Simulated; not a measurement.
# Li4Ca3: from a guess to a relaxed structure, part 2 of 2

The task: take a trial cell of Li4Ca3 to zero force and stress.

DFT PBE, scalar-relativistic, plane waves, PAW. The steps go on from the part before.

## Step 4: Full relaxation

The end of the coarse run is made exact in the group found at a tolerance of 0.06 Å and reduced to its primitive cell.

The input, input.yaml:

```yaml
crystal:
  lattice:
    - [6.042117991, 0.0, 0.0]
    - [0.0, 6.042117991, 0.0]
    - [0.0, 0.0, 6.042117991]
  atoms:
    - { symbol: Li, position: [0.0, 0.0, 0.0] }
    - { symbol: Li, position: [0.5, 0.0, 0.0] }
    - { symbol: Li, position: [0.0, 0.5, 0.0] }
    - { symbol: Li, position: [0.0, 0.0, 0.5] }
    - { symbol: Ca, position: [0.0, 0.5, 0.5] }
    - { symbol: Ca, position: [0.5, 0.0, 0.5] }
    - { symbol: Ca, position: [0.5, 0.5, 0.0] }
basis:
  ecutwfc: 420
kpoints:
  mp_grid: { grid: [6, 6, 6] }
hamiltonian:
  xc: pbe
scf:
  occupations: { method: gaussian, width: 0.1 }
output:
  forces: true
  stress: true
  eigenvalues: true
  write_density: true
  write_potential: true
  elf: true
  volumetric_format: npy
relax:
  adjacent_minimum: "off"
  f_tol: 0.01
  max_steps: 80
  cell: { stress_tol: 0.05 }
```

Launch:

```sh
> dft run input.yaml --threads 1 --pin off --max-ram 2048MiB --backend cpu --events-out ev --progress --plain --runs-dir out
```

Standard output, cut to the lines that bear on the results:

```text
Warning: RAYON_NUM_THREADS=1 ignored (pool sized by the plan → 1); use --threads N
[...]
Pseudopotentials: kind: paw
Pseudopotential: Li, paw, valence charge 3, recommended cutoff 420 eV (normal), Li.paw
Pseudopotential: Ca, paw, valence charge 10, recommended cutoff 420 eV (normal), Ca.paw
Functional definition: PBE
[...]
Crystal: 7 atoms, lattice volume = 220.581 Å³
Basis set: ecut = 420 eV, 4337 PW (Γ), exchange–correlation on 90×90×90 points (8 copies of the dense FFT grid, shifted against one another)
Bands: 28, of which v1, the nominal top of the filled ones, is band 21 counted from 1 (20 counted from 0)
Symmetry: 48 space group operations
Space group: Pm-3m (ITA 221), of the structure as read, at distance tolerance 6.0e-5 Å
k-points: 20 of 216
[...]
SCF iter   1: F=—  HF=-6267.600012 eV  |F-HF|=—  |Δ(HF+E_count)|=         —  Δρ=2.35e-3  dr2=7.22e-2  ethr=1.77e-3  ⟨swp⟩=8.8  Hψ=3241  notcnv=0
[...]
  P = ⅓ Tr σ = 0.0016 GPa (0.016 kbar)
--- Band table (eV; the first three rows and the last of 20) ---
[...]
--- Relaxed structure (3 steps of the walk, 3 accepted, 1 SCFs on fresh bases) ---
  F+E_penalty+E_count = -6267.59144931 eV   max|allowed force component| = 7.574e-30 eV/Å   (the final SCF, on the basis selected at the relaxed cell)
  cell:  # Å, volume = 225.9127 Å³
    - [6.090414519486367, 0.0, 1.2839532962581572e-34]
    - [0.0, 6.090414519486367, 1.364200377274292e-34]
    - [1.2839532962581572e-34, 1.364200377274292e-34, 6.090414519486367]
  atoms:
    - { symbol: Li, position: [-2.6325400907298954e-36, 1.0198128279824278e-36, -2.6088235133289688e-37] }
    - { symbol: Li, position: [0.5, 1.9329010576813882e-36, -6.759224557283385e-37] }
    - { symbol: Li, position: [5.751270018087006e-36, 0.5, -1.1858288695631122e-38] }
    - { symbol: Li, position: [-2.2174999863151267e-36, 1.268836890610031e-36, 0.5] }
    - { symbol: Ca, position: [2.5969652247106447e-36, 0.5, 0.5] }
    - { symbol: Ca, position: [0.5, -5.573395687685647e-37, 0.5] }
    - { symbol: Ca, position: [0.5, 0.5, 9.842379618341038e-37] }
```

Run time: 16 s. Hardware: 1 thread of Intel Xeon 6975P-C (Granite Rapids), shared host; peak memory 0.6 GiB.

Relaxation path:

```csv
step,energy from step 1 (eV/cell),largest force component (eV/Å),pressure (GPa),volume (Å³)
1,0.0000,0.0000,0.31,220.58
2,-0.0048,0.0000,0.06,224.84
3,-0.0050,0.0000,0.00,225.91
4,-0.0051,0.0000,0.00,225.91
```

Step 1 is the start. Step 4 repeats the geometry before it on a plane-wave basis chosen anew for that cell, so its energy need not be comparable with the rows above.

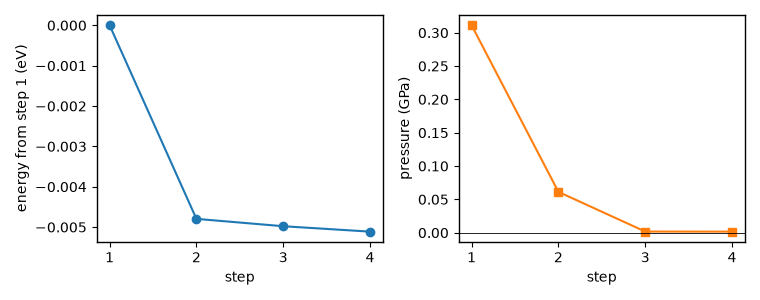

Energy and pressure along the relaxation.

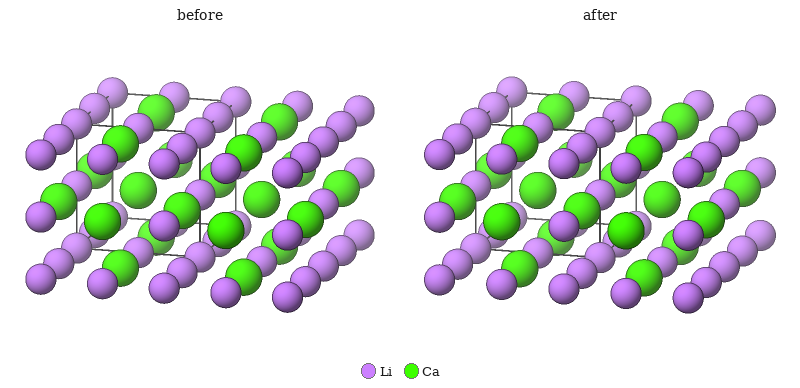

Before and after, at one scale. The change is too small to see at this scale.

|  | before | after | change |
| --- | --- | --- | --- |
| a (Å) | 6.042 | 6.090 | +0.8 % |
| b (Å) | 6.042 | 6.090 | +0.8 % |
| c (Å) | 6.042 | 6.090 | +0.8 % |
| volume (Å³/atom) | 31.51 | 32.27 | +2.4 % |
| shortest distance (Å) | 3.021 | 3.045 | +0.8 % |
| space group (0.01 Å) | Pm-3m | Pm-3m | same |

Forces and stress were held to the start's 48 operations: a distortion of lower symmetry was not tested.

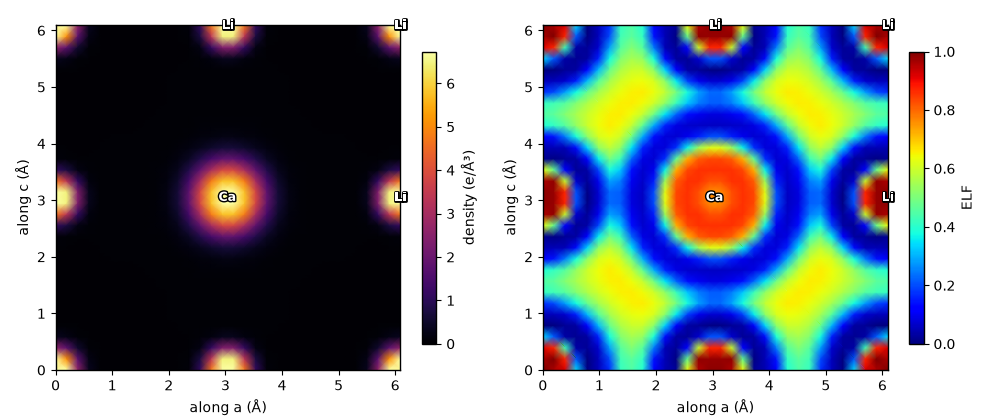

Density (left) and ELF (right) in a lattice plane of the grid's cell (edges 6.09 and 6.09 Å, at 0.000 of the third edge), which holds Li and Ca. Only atoms in the plane are labelled; the density scale stops at 6.73 e/Å³. Both are smooth fields of the valence electrons: close to the nuclei they are not physical.

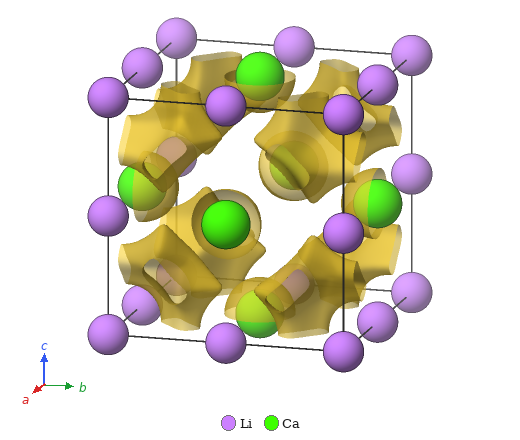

Surface of ELF = 0.62, drawn in one cell.

Maxima of ELF outside the ion cores: 0.68 between the atoms, 1.9 Å from Li.

## Step 5: Changed: mixing.algorithm broyden, mixing.beta 0.5, chi_scale 0.0

The input, input.yaml:

```yaml
crystal:
  lattice:
    - [6.0904145195, 0.0, 0.0]
    - [0.0, 6.0904145195, 0.0]
    - [0.0, 0.0, 6.0904145195]
  atoms:
    - { symbol: Li, position: [0.0, 0.0, 0.0] }
    - { symbol: Li, position: [0.5, 0.0, 0.0] }
    - { symbol: Li, position: [0.0, 0.5, 0.0] }
    - { symbol: Li, position: [0.0, 0.0, 0.5] }
    - { symbol: Ca, position: [0.0, 0.5, 0.5] }
    - { symbol: Ca, position: [0.5, 0.0, 0.5] }
    - { symbol: Ca, position: [0.5, 0.5, 0.0] }
basis:
  ecutwfc: 420
kpoints:
  mp_grid: { grid: [6, 6, 6] }
hamiltonian:
  xc: pbe
scf:
  occupations: { method: gaussian, width: 0.1 }
  mixing: { algorithm: broyden, beta: 0.5 }
  initial_density: { chi_scale: 0.0 }
output:
  forces: true
  eigenvalues: true
  stress: true
```

Launch:

```sh
> dft run input.yaml --threads 1 --pin off --max-ram 2048MiB --backend cpu --events-out ev --progress --plain --runs-dir out
```

Standard output, cut to the lines that bear on the results:

```text
Warning: RAYON_NUM_THREADS=1 ignored (pool sized by the plan → 1); use --threads N
[...]
[... 4 set-up lines as earlier in the session ...]
[...]
Crystal: 7 atoms, lattice volume = 225.913 Å³
Basis set: ecut = 420 eV, 4385 PW (Γ), exchange–correlation on 90×90×90 points (8 copies of the dense FFT grid, shifted against one another)
Bands: 28, of which v1, the nominal top of the filled ones, is band 21 counted from 1 (20 counted from 0)
[... 1 set-up line as earlier in the session ...]
Space group: Pm-3m (ITA 221), of the structure as read, at distance tolerance 6.1e-5 Å
k-points: 20 of 216
[...]
SCF iter   1: F=—  HF=-6268.035498 eV  |F-HF|=—  |Δ(HF+E_count)|=         —  Δρ=1.16e-2  dr2=1.89e0  ethr=3.10e-3  ⟨swp⟩=8.5  Hψ=3165  notcnv=0
[...]
Free energy (F): -6267.591449 eV
[...]
E sigma→0 (E₀):  -6267.575993 eV
Entropy (-TS):   -0.030912 eV (-4.416 meV/atom)
Fermi energy:    2.962603 eV
[...]
--- Forces (eV/Å), atoms counted from 1 ---
  atom   1  Li     0.00000000     0.00000000     0.00000000
  atom   2  Li    -0.00000000    -0.00000000     0.00000000
  atom   3  Li     0.00000000     0.00000000     0.00000000
  atom   4  Li     0.00000000    -0.00000000     0.00000000
  atom   5  Ca     0.00000000     0.00000000     0.00000000
  atom   6  Ca    -0.00000000    -0.00000000     0.00000000
  atom   7  Ca    -0.00000000     0.00000000     0.00000000
[...]
--- Stress (GPa, compression-positive) ---
        0.001564      -0.000000       0.000000
       -0.000000       0.001564       0.000000
        0.000000       0.000000       0.001564
  P = ⅓ Tr σ = 0.0016 GPa (0.016 kbar)
--- Band table (eV; the first three rows and the last of 20) ---
[...]
```

It took 4.9 s on 1 thread of Intel Xeon 6975P-C (Granite Rapids), shared host; peak memory 0.54 GiB.

```csv
run,ending,energy change,pressure (GPa),gap (eV),force (eV/Å),cycles,time
step 4,converged,0,0.0,0.00,0.00,-,16 s
variant,converged,0.0 meV/atom,0.0,0.00,0.00,10,4.9 s
```

With the changed mixing and start the energy agrees within 0.5 meV/atom.

## Step 6: Results

This closing draws on all 2 parts. Changes of volume or cell count from the first structure of part 1.

| quantity | value |
| --- | --- |
| symmetry at the end (tolerance 0.05 Å) | space group Pm-3m (No. 221) |
| conventional cell | a = 6.090 Å, b = 6.090 Å, c = 6.090 Å, α = 90.00°, β = 90.00°, γ = 90.00° |
| volume | 32.27 Å³/atom |
| energy over the elements | +0.25 eV/atom |
| gap on the mesh | none (metal) |

What this shows: The space group Pm-3m (No. 221) is kept, and the volume per atom grows by 82.0 % from the first guess. The formation energy is positive, so the separate elements lie lower. No finished test with a distortion of lower symmetry is shown, so the end may be a saddle point.
